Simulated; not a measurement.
# Ir(111) / 1 layer Rh(111) / Ir(111): conductance against the plane-wave cutoff, part 2 of 2

Wanted: the least effort in the plane-wave cutoff that serves for the transmission of Ir(111) / 1 layer Rh(111) / Ir(111).

unnamed code; plane-wave DFT, PBE, PAW files; ballistic transport by layer matching (Landauer), zero bias.

So far: The structure; Rung 1; Rung 2; Rung 3; Rung 4; Rung 5.

### 7. Rung 6

This rung of a ladder sets the plane-wave cutoff to 420 eV.

The input, input.yaml:

```yaml
crystal:
  lattice:
    - [2.7148657757, 0.0, 0.0]
    - [-1.3574328878, 2.3511427296, 0.0]
    - [0.0, 0.0, 19.8878267374]
  atoms:
    - { symbol: Ir, position: [0.0, 0.0, 0.0557295338] }
    - { symbol: Ir, position: [0.3333333333, 0.6666666667, 0.1671886013] }
    - { symbol: Ir, position: [0.6666666667, 0.3333333333, 0.2786476688] }
    - { symbol: Ir, position: [0.0, 0.0, 0.3901067364] }
    - { symbol: Rh, position: [0.3333333333, 0.6666666667, 0.5] }
    - { symbol: Ir, position: [0.6666666667, 0.3333333333, 0.6098932636] }
    - { symbol: Ir, position: [0.0, 0.0, 0.7213523312] }
    - { symbol: Ir, position: [0.3333333333, 0.6666666667, 0.8328113987] }
    - { symbol: Ir, position: [0.6666666667, 0.3333333333, 0.9442704662] }
kpoints:
  mp_grid: { grid: [13, 13, 2] }
hamiltonian:
  xc: pbe
scf:
  occupations: { method: fermi_dirac, width: 0.1 }
output:
  transmission:
    leads: [[0, 1]]
    kmesh: [20, 20]
    e_range: [-0.27, 0.27]
    de: 0.036
basis:
  ecutwfc: 420
```

Command:

```console
dft run input.yaml --threads 4 --pin off --max-ram 8192MiB --backend cpu --events-out ev --progress --plain --runs-dir out
```

Numbers of over 12 decimals in the logs are rounded to 6 here.

The log of the run:

```text
[...]
Crystal: 9 atoms, lattice volume = 126.945 Å³
Basis set: ecut = 420 eV, 2509 PW (Γ)
Bands: 92, of which v1, the nominal top of the filled ones, is band 77 counted from 1 (76 counted from 0)
Symmetry: 12 space group operations
[...]
k-points: 42 of 338
[...]
SCF iter   1: F=—  HF=-101885.448839 eV  |F-HF|=—  |Δ(HF+E_count)|=         —  Δρ=6.72e-3  dr2=8.21e-1  ethr=1.77e-3  ⟨swp⟩=5.2  Hψ=12339  notcnv=0  defer=44
[...]
SCF iter   7: F=-101885.454957 eV  HF=-101885.454957 eV  |F-HF|=3.18e-8  |Δ(HF+E_count)|=   6.66e-9  Δρ=3.43e-6  dr2=4.12e-8  ethr=6.54e-11  ⟨swp⟩=5.9  Hψ=8053  notcnv=0
SCF 1 converged in 7 iterations: F = -101885.454957 eV  dr2 = 4.12e-8
[...]
transmission: 160 of 1584 steps passed
transmission: 319 of 1584 steps passed
[...]
transmission: 1584 of 1584 steps passed
SCF converged after 7 iterations
Free energy (F): -101885.454957 eV
[...]
Internal energy: -101885.147322 eV  (E = F + TS)
E sigma→0 (E₀):  -101885.301140 eV
Entropy (-TS):   -0.307635 eV (-34.182 meV/atom)
Fermi energy:    25.441818 eV
[...]
--- Band table (eV; the first three rows and the last of 42) ---
  k-point 0: bands = [... 73 lower, 24.1458, 24.2191, 24.2269, 24.2269, 24.2842, 24.2842, 24.3125, 24.3125, ... 11 higher]
  k-point 1: bands = [... 73 lower, 24.1262, 24.1262, 24.2170, 24.2170, 24.2586, 24.2586, 24.6253, 24.6253, ... 11 higher]
  k-point 2: bands = [... 73 lower, 23.7478, 23.8763, 23.8853, 24.1489, 24.2809, 24.3534, 24.4278, 24.6896, ... 11 higher]
  k-point 41: bands = [... 73 lower, 25.2656, 25.7688, 25.9162, 25.9169, 25.9457, 26.0048, 26.0297, 26.3568, ... 11 higher]
--- Transmission ---
  basis      : 55 plane waves across, 36 finite elements along
  points     : 44, standing for a mesh of 20 x 20
[...]
filled         : 25.5 meV over the level at which it is neutral
    channels       : 1.445000e0 a spin
[...]
slowest decay  : 0.0763 /Å at (0.4000, 0.2000)
  junction   : crystal 0 to crystal 0, 0.70 to 18.37 Å
    transmission   : 1.394283e0 a spin
[...]
resistance     : 2.3901e-5 Ω µm² beyond half of each lead's own
```

Elapsed: 18 s, on 4 threads of Arm Neoverse V2, shared host; peak memory 0.73 GiB.

Numbers from this step:

```yaml
free_energy: -101885.4550 eV
energy_at_zero_smearing: -101885.3011 eV
fermi_energy: 25.44 eV
cell_area: 6.383 Å²
step_of_the_lead_s_potential: 2.5 meV
ballistic_conductance_of_the_lead: 1.79e15 S/m²
estimated_errors_of_the_lead_s_conductance: 0, 5.6, 0.3 % (band edges, k-mesh, distance from neutral)
lead_conductance_per_cell: 1.476 G₀
conductance_of_the_junction: 1.72e15 S/m²
junction_conductance_per_cell: 1.415 G₀
estimated_errors_of_the_junction_s_conductance: 0.1, 0, 5.6, 0.4, 0.1 % (energy step, band edges, k-mesh, leads' steps, distance from neutral)
area_resistance_that_the_stack_adds_contact_term_taken_off_spin_by_spin: 0.02390 fΩ m²
```

Per spin. Transmission, zone mean against energy, zero at the Fermi level:

```
energy (eV)  transmission, zone mean
     -0.270                     1.51
     -0.234                     1.53
     -0.198                     1.47
     -0.162                     1.44
     -0.126                     1.40
     -0.090                     1.40
     -0.054                     1.42
     -0.018                     1.42
      0.018                     1.39
      0.054                     1.45
      0.090                     1.46
      0.126                     1.46
      0.162                     1.52
      0.198                     1.55
      0.234                     1.53
      0.270                     1.55
```

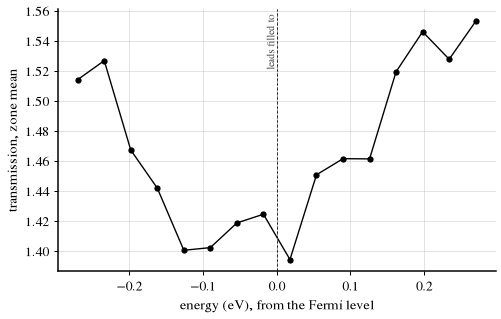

Transmission, zone mean against energy.

The lead's potential steps by 2.5 meV from period to period, small in itself. The program estimates the junction's conductance to 5.6 % from the k-mesh, 0.1 % from the leads' distance from neutral and 0.4 % from their steps.

### 8. Rung 7

This rung of a ladder sets the plane-wave cutoff to 500 eV.

Edit input.yaml of step 7 so:

```diff
@@ -28,2 +28,2 @@
 basis:
-  ecutwfc: 420
+  ecutwfc: 500
```

The log of the run:

```text
[...]
Crystal: 9 atoms, lattice volume = 126.945 Å³
Basis set: ecut = 500 eV, 3169 PW (Γ)
Bands: 92, of which v1, the nominal top of the filled ones, is band 77 counted from 1 (76 counted from 0)
Symmetry: 12 space group operations
[...]
k-points: 42 of 338
[...]
--- Transmission ---
  basis      : 61 plane waves across, 36 finite elements along
  points     : 44, standing for a mesh of 20 x 20
[...]
filled         : 25.3 meV over the level at which it is neutral
    channels       : 1.445000e0 a spin
[...]
slowest decay  : 0.0765 /Å at (0.4000, 0.2000)
  junction   : crystal 0 to crystal 0, 0.70 to 18.37 Å
    transmission   : 1.393504e0 a spin
[...]
resistance     : 2.3900e-5 Ω µm² beyond half of each lead's own
[key lines of the parts left out:]
SCF converged after 7 iterations
Free energy (F): -101885.476773 eV
Fermi energy:    25.441491 eV
```

It took 24 s on 4 threads; peak memory 0.82 GiB; 87 s of CPU time.

Numbers from this step:

| Property | Result |
| --- | --- |
| free energy | -101885.4768 eV |
| energy at zero smearing | -101885.3230 eV |
| area resistance that the stack adds (contact term taken off, spin by spin) | 0.0239 fΩ m² |

Per spin. Table of transmission, zone mean by energy, zero at the Fermi level:

(Unchanged from step 7.)

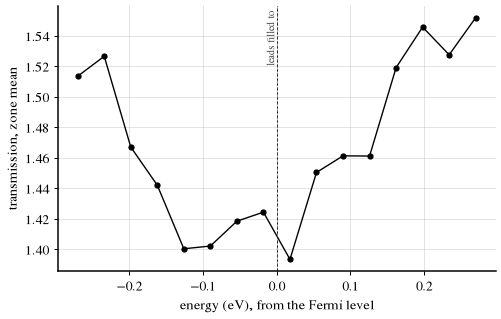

Transmission, zone mean against energy.

The conductance of the junction is 1.7e15 S/m², 0.0058 % under the 1.7e15 S/m² of the last finished run, within the error estimates, leads' steps apart, of 5.6 and 5.6 %.

### 9. Rung 8

This rung of a ladder sets the plane-wave cutoff to 600 eV.

Edit input.yaml of step 8 so:

```diff
@@ -28,2 +28,2 @@
 basis:
-  ecutwfc: 500
+  ecutwfc: 600
```

The log of the run:

```text
[...]
Crystal: 9 atoms, lattice volume = 126.945 Å³
Basis set: ecut = 600 eV, 4279 PW (Γ)
Bands: 92, of which v1, the nominal top of the filled ones, is band 77 counted from 1 (76 counted from 0)
Symmetry: 12 space group operations
[...]
k-points: 42 of 338
[...]
--- Transmission ---
  basis      : 85 plane waves across, 31 finite elements along
  points     : 44, standing for a mesh of 20 x 20
[...]
filled         : 25.3 meV over the level at which it is neutral
    channels       : 1.445000e0 a spin
[...]
slowest decay  : 0.0765 /Å at (0.4000, 0.2000)
  junction   : crystal 0 to crystal 0, 0.70 to 18.37 Å
    transmission   : 1.393179e0 a spin
[...]
resistance     : 2.3897e-5 Ω µm² beyond half of each lead's own
[key lines of the parts left out:]
SCF converged after 7 iterations
Free energy (F): -101885.481221 eV
Fermi energy:    25.441446 eV
```

Wall time 32 s (4 threads); peak memory 1 GiB; 2 min of CPU time.

This step gave:

```
free energy                                                                : -101885.4812 eV
energy at zero smearing                                                    : -101885.3274 eV
area resistance that the stack adds (contact term taken off, spin by spin) : 0.02390 fΩ m²
```

The conductance of the junction is 1.7e15 S/m², 0.0058 % under the 1.7e15 S/m² of the last finished run, within the error estimates, leads' steps apart, of 5.6 and 5.6 %.

### 10. All levels side by side

Times are for 4 threads of Arm Neoverse V2, shared host. The runs compared:

| no. | rung (eV) | conductance of the junction (S/m²) | area resistance that the stack adds (contact term taken off, spin by spin) (fΩ m²) | time | memory (GiB) |
| --- | --- | --- | --- | --- | --- |
| 1 | 420 | 1.72e15 | 0.02390 | 18 s | 0.73 |
| 2 | 500 | 1.72e15 | 0.0239 | 24 s | 0.82 |
| 3 | 600 | 1.72e15 | 0.02390 | 32 s | 1 |

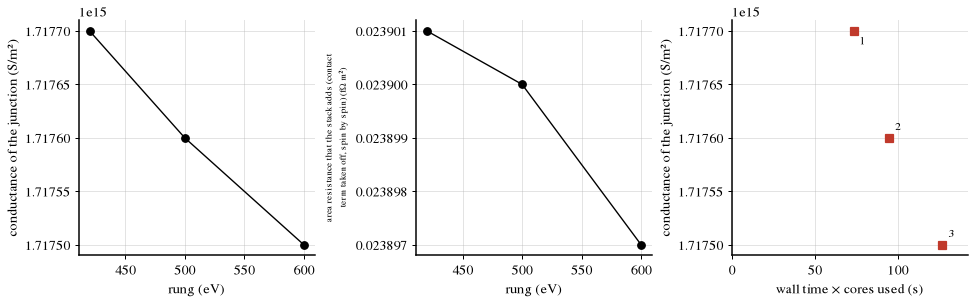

The series as plots; the last panel sets the first result against cost, with the runs numbered as in the table.

The runs together. Transmission, zone mean, 420 = 500 = 600 against energy, zero at the Fermi level:

```
energy (eV)  transmission, zone mean, 420 = 500 = 600
     -0.270                                      1.51
     -0.234                                      1.53
     -0.198                                      1.47
     -0.162                                      1.44
     -0.126                                      1.40
     -0.090                                      1.40
     -0.054                                      1.42
     -0.018                                      1.42
      0.018                                      1.39
      0.054                                      1.45
      0.090                                      1.46
      0.126                                      1.46
      0.162                                      1.52
      0.198                                      1.55
      0.234                                      1.53
      0.270                                      1.55
```

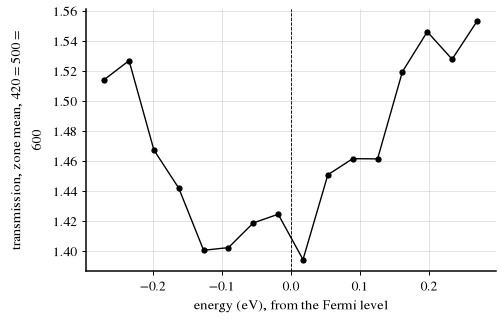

Transmission, zone mean, 420 = 500 = 600 against energy.

### 11. Results

- conductance, plane-wave cutoff 420: 1.718×10¹⁵ S/m²
- conductance, plane-wave cutoff 500: 1.718×10¹⁵ S/m²
- conductance, plane-wave cutoff 600: 1.718×10¹⁵ S/m²

**Reading.** Over the ladder the conductance spans 153 %. Distance from the last rung (600, 32 s): 150: 59 % in 4.2 s; 200: 9.1 % in 7.1 s; 250: 3.7 % in 10 s; 300: 0.12 % in 11 s; 360: 0.012 % in 14 s; 420: 0.012 % in 18 s; 500: 0.0058 % in 24 s. From 300 on, every rung lies within 2 % of the last, at 35 % of its time. That rung is coarser than advised, so other results of it aren't to be trusted. The area resistance, a difference of two terms and so more sensitive, spans 0.0239 to 0.0239 fΩ m² over the rungs at advised settings. The last rung is a reference, not a proven limit, and errors from the settings that all rungs share don't show in this ladder. Spin-orbit coupling is left out, which matters for Ir. Rh(111) is stretched by 0.95 % in plane to fit Ir(111).

[Logs are printed without paths, hosts, clocks, repeated set-up lines and the standing remarks that a program may print on its own settings, such as how far it seeks lower states.]

[Hosts, paths, dates, database ids (printed as entryN), source tags and the programs' standing remarks are cut or masked in the printed files.]
